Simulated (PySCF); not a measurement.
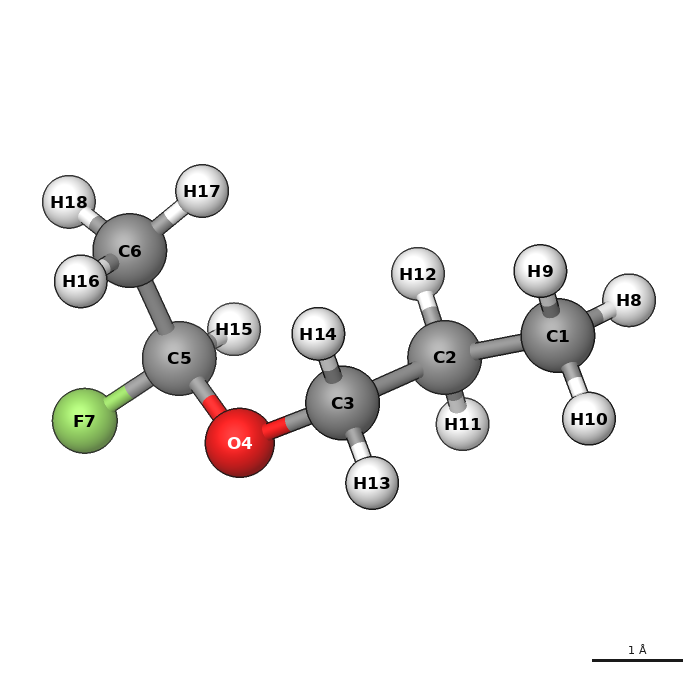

Atoms carry their numbers in the input. Geometry: an end point of a reaction path computed with GFN2-xTB.

Give the bond lengths. Leave out bonds to hydrogen.

```tsv
bond	length (Å)	order
C1–C2	1.524	single
C2–C3	1.531	single
C3–O4	1.413	single
O4–C5	1.392	single
C5–C6	1.525	single
C5–F7	1.369	single
```

Timing: the PBE0/pcSseg-1 NMR shielding run behind this (18 atoms in its input) took 17 s on one thread of Arm Neoverse V2, with a peak memory of 0.85 GiB. The host was shared, so the time is rough.
